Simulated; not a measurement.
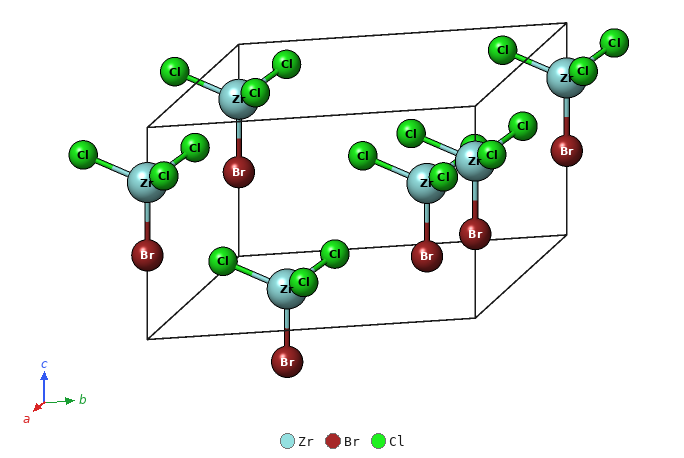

Shown here is a ball-and-stick view of the crystal, taken slightly off an axis. The frame is the conventional unit cell; atoms at its boundary are shown with their periodic copies. Finite groups of bonded atoms are drawn whole.

ZrBrCl3, space group R3m (No. 160), a = 11.148 Å, b = 11.148 Å, c = 7.224 Å, α = 90.00°, β = 90.00°, γ = 120.00°. Starting structure: a structure type filled with these elements by a generator (whether the compound takes this form wasn't checked). Earlier steps of the study, as a rule a relaxation of our own, may have changed the cell and positions, so they can lie some per cent off the listed ones. A calculation with the program used it as input.

This one geometry was computed with an electronic-structure code (DFT, plane waves, PAW) at three levels of theory: r2SCAN, PBEsol and PBE.

Q: How does the band gap change with the level of theory?

A: PBEsol: a gap of 4.07 eV, direct; PBE: a gap of 4.09 eV, direct; r2SCAN: a gap of 4.55 eV, direct.

Q: Collect the results in a table.

A:
| level | cutoff (eV) | k-mesh of the run's cell | gap (eV) | pressure (GPa) |
| --- | --- | --- | --- | --- |
| r2SCAN | 500 | 6×6×6 | 4.55 | -0.3 |
| PBEsol | 420 | 6×6×6 | 4.07 | -0.6 |
| PBE | 420 | 6×6×6 | 4.09 | 0.0 |

Gaps are taken on the k-mesh, the band path or extra points of each run.

Wall-clock times with 5 atoms in the input: PBE single point, 2.8 min; PBEsol single point, 3 min; r2SCAN single point, 3.4 min. They ran on one thread of Intel Xeon Platinum 8375C (Ice Lake). The times give a sense of scale, and aren't a controlled comparison. The hosts were shared with other jobs. The program was a development build.
